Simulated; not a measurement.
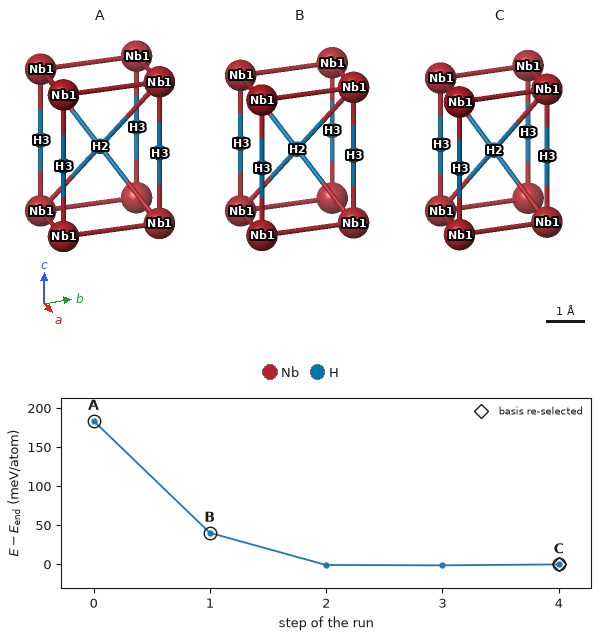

Frames of a relaxation of solid NbH2 (a generated structure, set up in Cmmm) (coarse preliminary run), marked on the history of the run. A ball-and-stick model of the cell of the calculation, seen slightly off an axis.

Method: DFT PBE, scalar-relativistic, plane waves, PAW.

Input file:
```yaml
crystal:
  lattice:
    - [1.74310347, -2.39959593, 0.0]
    - [1.74310347, 2.39959593, 0.0]
    - [0.0, 0.0, 3.90568245]
  atoms:
    - { symbol: Nb, position: [0.0, 0.0, 0.0] }
    - { symbol: H, position: [0.5, 0.5, 0.5] }
    - { symbol: H, position: [0.0, 0.0, 0.5] }
basis:
  ecutwfc: 420
kpoints:
  mp_grid: { grid: [6, 6, 4] }
hamiltonian:
  xc: pbe
scf:
  occupations: { method: gaussian, width: 0.1 }
  lower_state_search: "off"
output:
  forces: true
  stress: true
  eigenvalues: true
relax:
  adjacent_minimum: "off"
  f_tol: 0.04
  max_steps: 70
  cell: { stress_tol: 0.4 }
```

Launched with:
```bash
dft run input.yaml --threads 1 --pin off --max-ram 2560MiB --backend cpu --events-out ev --progress --plain --runs-dir out
```

**What happens along the run?**

No atom moves by more than 0.005 Å relative to the cell. The volume changes by −21.3 %, with a = b 2.966 → 2.740 Å (−7.6 %), c 3.906 → 3.661 Å (−6.3 %), γ 108.0° → 110.6°. Some distances before and after: Nb1–Nb1 3.486 → 3.121 Å, Nb1–Nb1 (another image) 2.966 → 2.740 Å, Nb1–H2 2.618 → 2.405 Å, Nb1–H3 1.953 → 1.830 Å. Bond angles that change, for instance: Nb1–Nb1–Nb1 108.0° → 110.6°, Nb1–Nb1–Nb1 72.0° → 69.4°. The space group stays Cmmm (No. 65). Over 3 accepted moves (4 points after the start) the energy falls by 184 meV per atom. All forces vanish by symmetry, so only the cell relaxes. The pressure goes from −20.44 to 0.06 GPa. The SCF was repeated once at an unchanged geometry on a basis and grid sized afresh for the cell, which shifted the energy by 1.2 meV per atom at most. From step 0 to 1: volume −12.5 %, energy −143 meV per atom. From step 1 to 4: volume −10.0 %, energy −40.4 meV per atom.

Limits of the set-up: the k-point mesh is coarse for a cell with partly filled bands.

Timing: the PBE cell relaxation behind this (3 atoms in its input) took 5.1 s of wall time on one thread of Arm Neoverse V2, with a peak memory of 0.28 GiB. The host was shared, and the program was a development build.
